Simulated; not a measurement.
# States layer by layer in S/Mg(0001)

The density of states of S/Mg(0001), projected onto the atoms of each layer (PBE, 6 × 6 k-points in the plane). Symbols along the top name the layers, the dashed line is the Fermi level. The brightest or darkest 1 % of values share one colour.

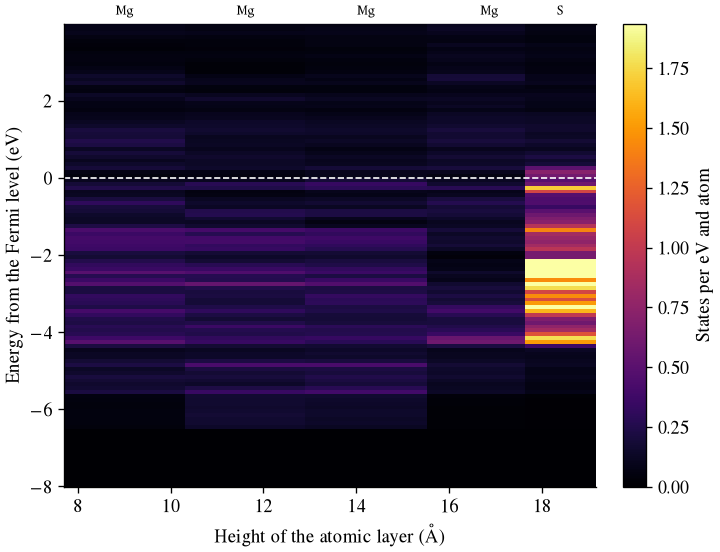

The filled S states in this window gather around −2.5 eV: 47 % of them lie within 0.75 eV of it. Within 1 eV of the Fermi level the S layer at 18.4 Å has the most states, 0.49 per eV and atom, and the Mg layers at 11.6 and 14.2 Å the fewest, 0.14. There is one S atom to 17.8 Å² of surface. S sits on the upper face alone, in fcc hollows; whether it would rather sit elsewhere isn't told here. The lower face is bare.

Unless a measurement is named, the values are calculated.

Run time: 3.1 min on 4 threads of Arm Neoverse V1, shared host (relaxation of atoms and DOS, PBE, Mg8S, 18 atoms, k-mesh 6×6×1, cutoff 420 eV).
